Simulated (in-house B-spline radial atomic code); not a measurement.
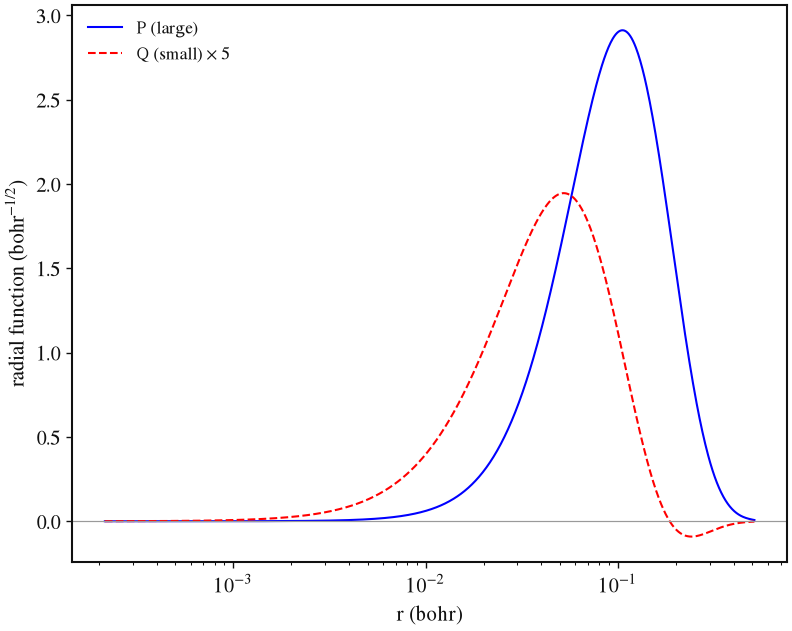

The neptunium ion Np⁷⁰⁺ in the configuration [Ar] 3d5 (open shells shared over both j by 2j + 1). Method: Dirac-Hartree-Fock, average of configuration, Fermi nucleus, basis-set limit; computed with an in-house B-spline radial code.

The plot shows the large and small radial components of one occupied spinor.

**Which spinor (n, l, j) is it?**

It is 3d3/2. The spinor has κ = 2: the large component has l = 2 and 0 radial nodes, the small one has l = 1. The small component carries 1.0 % of the norm; ⟨r⟩ = 0.125 bohr and the eigenvalue is −8718 eV. The nodes of P give n − l − 1 and its extent picks the shell; Q has as many nodes as P for κ < 0 and one more for κ > 0.

Cost: a run of the calculation behind this took 0.48 s of wall time on one thread (processor not recorded).
